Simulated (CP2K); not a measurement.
# CH8BGeNO (SMILES CB(N)[O][GeH3]) at GFN1-xTB

Aim: the vertical singlet–triplet gap of CH8BGeNO at GFN1-xTB, from 2 runs. 

The results are computed with CP2K 2026.2.

1 further run of the same task is left out (it didn't finish).

## 1. The molecule

CH8BGeNO: 13 atoms, total charge 0, spin state singlet. SMILES: `CB(N)[O][GeH3]`. Geometry: a rough force-field guess. This is one conformer, not always the lowest.

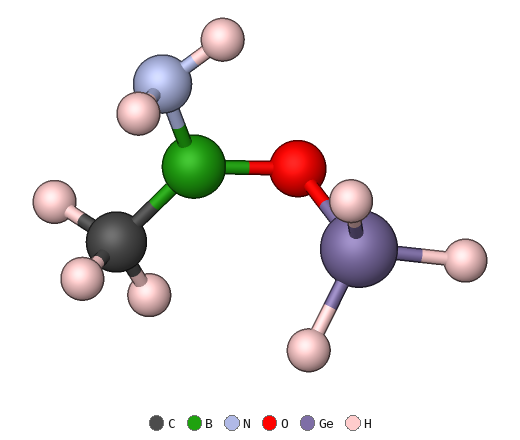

The structure, seen from a chosen angle (carbon dark grey, boron green, nitrogen light blue, oxygen red, germanium purple, hydrogen pink).

## 2. Energy and gradient at GFN1-xTB

The input, molecule.inp:

```
&GLOBAL
  PROJECT_NAME molecule
  RUN_TYPE ENERGY_FORCE
  PRINT_LEVEL MEDIUM
&END
&FORCE_EVAL
  METHOD Quickstep
  &DFT
    CHARGE 0
    MULTIPLICITY 1
    ! Quickstep
    &QS
      METHOD XTB
      EPS_DEFAULT 1.0E-10
      &XTB
        GFN_TYPE 1
        CHECK_ATOMIC_CHARGES F
      &END
    &END
    ! no periodic images
    &POISSON
      PERIODIC NONE
      POISSON_SOLVER ANALYTIC
    &END
    ! self-consistent field
    &SCF
      SCF_GUESS ATOMIC
      EPS_SCF 1.0E-07
      MAX_SCF 40
      &OT ON
        MINIMIZER CG
        PRECONDITIONER FULL_SINGLE_INVERSE
      &END
      &OUTER_SCF
        EPS_SCF 1.0E-07
        MAX_SCF 10
      &END
    &END
    &PRINT
      &MOMENTS
        PERIODIC F
        REFERENCE COM
        MAX_MOMENT 1
      &END
      &MO_CUBES
        NLUMO 3
        NHOMO -1
        WRITE_CUBE F
      &END
      &HIRSHFELD OFF
      &END
    &END
  &END
  &SUBSYS
    ! box in angstrom
    &CELL
      ABC [angstrom] 20.2 20.2 20.3
      PERIODIC NONE
    &END
    &COORD
      C      8.702350    11.049550    10.990100
      B     10.162150    10.920850    10.516000
      N     11.259250    11.366450    11.430000
      O     10.544150    10.432450     9.171400
      Ge    10.643050     8.638850     9.337800
      H      8.454150    12.177650    11.204400
      H      7.999050    10.759950    10.173900
      H      8.512550    10.500650    11.880100
      H     12.200950    11.193350    10.999300
      H     11.263850    10.740550    12.303300
      H     10.960450     8.022350     7.996700
      H      9.333550     8.046350     9.897800
      H     11.743250     8.350150    10.328000
    &END
  &END
  &PRINT
    &FORCES ON
    &END
  &END
&END
```

Command:

```
$ OMP_NUM_THREADS=1 cp2k.psmp -i molecule.inp -o molecule.out
```

The log of the run:

```text
CP2K| version string:                                       CP2K version 2026.2
 CP2K| Input file name                                              molecule.inp

 GLOBAL| Basis set file name                                           BASIS_SET
 GLOBAL| Potential file name                                           POTENTIAL
 GLOBAL| Coordinate file name                                      __STD_INPUT__
 GLOBAL| Method name                                                        CP2K
 GLOBAL| Project name                                                   molecule
 GLOBAL| Run type                                                   ENERGY_FORCE
 GLOBAL| FFT library                                                       FFTW3
 GLOBAL| Diagonalization library                                       ScaLAPACK
 GLOBAL| Global print level                                               MEDIUM
 GLOBAL| Total number of message passing processes                             1
 GLOBAL| Number of threads for this process                                    1
 GLOBAL| CPU model name                                 Intel(R) Xeon(R) 6975P-C

 CELL| Volume [angstrom^3]:                                          8283.212000
 CELL| Vector a [angstrom]:      20.200     0.000     0.000   |a| =    20.200000
 CELL| Vector b [angstrom]:       0.000    20.200     0.000   |b| =    20.200000
 CELL| Vector c [angstrom]:       0.000     0.000    20.300   |c| =    20.300000
 CELL| Angle (b,c), alpha [degree]:                                    90.000000
 CELL| Angle (a,c), beta  [degree]:                                    90.000000
 CELL| Angle (a,b), gamma [degree]:                                    90.000000
 CELL| Numerically orthorhombic:                                             YES
 CELL| Periodicity                                                          NONE

 GENERATE|  Preliminary Number of Bonds generated:                             0
 GENERATE|  Achieved consistency in connectivity generation.

 xTB| Parameter file                                             xTB1_parameters
 xTB| Basis expansion STO-NG                                                   6
 xTB| Basis expansion STO-NG for Hydrogen                                      4
 xTB| Repulsive pair potential accuracy                               0.1000E-09
 xTB| Repulsive enhancement factor                                      0.000000
 xTB| Halogen interaction potential                                            T
 xTB| Halogen interaction potential cutoff radius                         20.000
 xTB| Nonbonded interactions                                                   F
 xTB| vdW potential type:                                              DFTD3(BJ)
 xTB| D3 Dispersion: Parameter                                         dftd3.dat
 xTB| Huckel constants ks kp kd                        1.850     2.250     2.000
 xTB| Huckel constants ksp k2sh                                  2.080     2.850
 xTB| Mataga-Nishimoto exponent                                            2.000
 xTB| Repulsion potential exponent                                         1.500
 xTB| Coordination number scaling kcn(s) kcn(p) kc     0.006    -0.003    -0.005
 xTB| Electronegativity scaling                                           -0.007
 xTB| Halogen potential scaling kxr kx2                          1.300     0.440
 xTB| SCC mixer:                                                       AUTO
 xTB| tblite accuracy:                                                 1.000E+00
 xTB| tblite SCC mixer damping:                                            0.400
 xTB| tblite SCC mixer iterations:                                           250
 xTB| tblite SCC mixer memory:                                               250
 xTB| tblite SCC mixer solver:                                         GVD
 xTB| tblite SCC mixer omega0:                                         1.000E-02
 xTB| tblite SCC mixer min weight:                                     1.000E+00
 xTB| tblite SCC mixer max weight:                                     1.000E+05
 xTB| tblite SCC mixer weight factor:                                  1.000E-02

 vdW POTENTIAL|                                                   Pair Potential
 vdW POTENTIAL|          DFT-D3 (Version 3.1)
 vdW POTENTIAL|          Potential Form: S. Grimme et al, JCP 132: 154104 (2010)
 vdW POTENTIAL|          BJ Damping: S. Grimme et al, JCC 32: 1456 (2011)
 vdW POTENTIAL|          Cutoff Radius [Bohr]:                             15.00
 vdW POTENTIAL|          s6 Scaling Factor:                               1.0000
 vdW POTENTIAL|          a1 Damping Factor:                               0.6300
 vdW POTENTIAL|          s8 Scaling Factor:                               2.4000
 vdW POTENTIAL|          a2 Damping Factor:                               5.0000
 vdW POTENTIAL|          Cutoff for CN calculation:                   0.1000E-05

 ATOMIC KIND INFORMATION

  1. Atomic kind: C                                     Number of atoms:       1

     Orbital Basis Set                                             Carbon_STO-6G

       Number of orbital shell sets:                                           2
       Number of orbital shells:                                               2
       Number of primitive Cartesian functions:                               12
       Number of Cartesian basis functions:                                    4
       Number of spherical basis functions:                                    4
       Norm type:                                                              2

[... 142 lines left out ...]
 Number of orbital functions:                                                 41
 Number of independent orbital functions:                                     41

 SCF WAVEFUNCTION OPTIMIZATION

  ----------------------------------- OT ---------------------------------------
  Minimizer      : CG                  : conjugate gradient
  Preconditioner : FULL_SINGLE_INVERSE : inversion of
                                         H + eS - 2*(Sc)(c^T*H*c+const)(Sc)^T
  Precond_solver : DEFAULT
  Line search    : 2PNT                : 2 energies, one gradient
  stepsize       :    0.08000000                  energy_gap     :    0.08000000
  eps_taylor     :   0.10000E-15                  max_taylor     :             4
  ----------------------------------- OT ---------------------------------------

  Step     Update method      Time    Convergence         Total energy    Change
  ------------------------------------------------------------------------------
     1 OT CG       0.80E-01    0.0     0.21648016       -16.9732945401 -1.70E+01
     - OT LS       0.26E-01    0.0                      -15.7952413994
     2 OT CG       0.26E-01    0.0     0.06829571       -17.3703141392 -3.97E-01
[... 69 lines of this table left out ...]
    37 OT CG       0.67E-01    0.0     0.00000009       -17.4780328414 -3.55E-13

  *** SCF run converged in    37 steps ***

  Core Hamiltonian energy:                                    -17.68459354103652
  Repulsive potential energy:                                   0.12932585049234
  Electronic energy:                                            0.07520012784063
  DFTB3 3rd order energy:                                       0.00633100815081
  Dispersion energy:                                           -0.00429628687512
  Correction for halogen bonding:                               0.00000000000000

  Total energy:                                               -17.47803284142785

  outer SCF iter =    1 RMS gradient =   0.89E-07 energy =        -17.4780328414
  outer SCF loop converged in   1 iterations or   73 steps

 MULLIKEN POPULATION ANALYSIS

  # Atom   Element   Kind        Atomic population                    Net charge
       1     C          1                 4.176999                     -0.176999
       2     B          2                 2.514104                      0.485896
       3     N          3                 5.512202                     -0.512202
[... 9 lines of this table left out ...]
      13     H          6                 1.055005                     -0.055005
 # Total charge                          30.000000                      0.000000

 TB_DIPOLE| Dipole type                                             non-periodic
 TB_DIPOLE| Ref. Point [Bohr]      19.74204668      18.18308324      18.62783715
 TB_DIPOLE| Moment [a.u.]          -0.07208281      -0.62041213       0.69425326
 TB_DIPOLE| Moment [Debye]         -0.18321620      -1.57693019       1.76461561
 TB_DIPOLE| Derivative [a.u.]       0.00000000       0.00000000       0.00000000

 -------------------------------------------------------------------------------
 ----                             MULTIGRID INFO                            ----
 -------------------------------------------------------------------------------
 total grid count     :          6806              cutoff [a.u.]            1.00

 PW_GRID| Information for grid number                                          2
 PW_GRID| Cutoff [a.u.]                                                      1.0
 PW_GRID| spherical cutoff:                                                   NO
 PW_GRID|   Bounds   1             -9       8                Points:          18
 PW_GRID|   Bounds   2             -9       8                Points:          18
 PW_GRID|   Bounds   3             -9       8                Points:          18
 PW_GRID| Volume element (a.u.^3)   9.585         Volume (a.u.^3)     55897.8860
 PW_GRID| Grid span                                                    FULLSPACE

 POISSON| Solver                                                        ANALYTIC
 POISSON| Periodicity                                                       NONE

  Eigenvalues of the occupied subspace spin            1
 ---------------------------------------------
      -0.74435820     -0.73739947     -0.65076777     -0.62773357
      -0.58151142     -0.54393557     -0.53826963     -0.52932495
      -0.51203567     -0.51111722     -0.49814378     -0.47488856
      -0.47227401     -0.45541062     -0.42219019
 Fermi Energy [eV] :  -11.488379

 ENERGY| Total FORCE_EVAL ( QS ) energy [hartree]            -17.478032841427979

 FORCES| Atomic forces [hartree/bohr]
 FORCES|   Atom     x               y               z               |f|
 FORCES|      1 -2.32552851E-02  4.64508707E-02 -2.40026700E-02   5.72242942E-02
 FORCES|      2  4.18389441E-02  6.79868117E-03 -1.44752691E-02   4.47912125E-02
 FORCES|      3  8.51116456E-03 -5.23728962E-02  2.93005966E-04   5.30607768E-02
[... 10 lines of this table left out ...]
 FORCES| Sum    -1.81278603E-16 -2.93059847E-16  3.60822483E-16
 FORCES| Total atomic force                                       4.98937742E-16

 MEMORY| Estimated peak process memory [MiB]                                 205

 -------------------------------------------------------------------------------
 ----                             MULTIGRID INFO                            ----
 -------------------------------------------------------------------------------
 total grid count     :         19018              cutoff [a.u.]            1.00

 -------------------------------------------------------------------------------
 -                                                                             -
 -                                T I M I N G                                  -
 -                                                                             -
 -------------------------------------------------------------------------------
 SUBROUTINE                       CALLS  ASD         SELF TIME        TOTAL TIME
                                MAXIMUM       AVERAGE  MAXIMUM  AVERAGE  MAXIMUM
 CP2K                                 1  1.0    0.006    0.006    0.457    0.457
 qs_forces                            1  2.0    0.000    0.000    0.395    0.395
 qs_energies                          1  3.0    0.000    0.000    0.393    0.393
 scf_env_do_scf                       1  4.0    0.000    0.000    0.378    0.378
 scf_env_do_scf_inner_loop           73  5.0    0.004    0.004    0.370    0.370
 qs_scf_new_mos                      73  6.0    0.000    0.000    0.336    0.336
 qs_scf_loop_do_ot                   73  7.0    0.000    0.000    0.335    0.335
 ot_scf_mini                         73  8.0    0.001    0.001    0.313    0.313
 dbcsr_multiply_generic            1074 10.8    0.016    0.016    0.273    0.273
 ot_mini                             73  9.0    0.000    0.000    0.134    0.134
 make_m2s                          2148 11.8    0.009    0.009    0.131    0.131
 qs_ot_get_p                         74  9.0    0.000    0.000    0.122    0.122
 qs_ot_get_derivative                37 10.0    0.000    0.000    0.119    0.119
 qs_ot_get_derivative_diag           36 11.0    0.000    0.000    0.090    0.090
 make_images                       2148 12.8    0.019    0.019    0.082    0.082
 -------------------------------------------------------------------------------

 -------------------------------------------------------------------------------
```

Run time: 1.4 s. Hardware: 1 thread of Intel Xeon 6975P-C (Granite Rapids), shared host; peak memory 0.2 GiB.

[end of part 1 of 2]
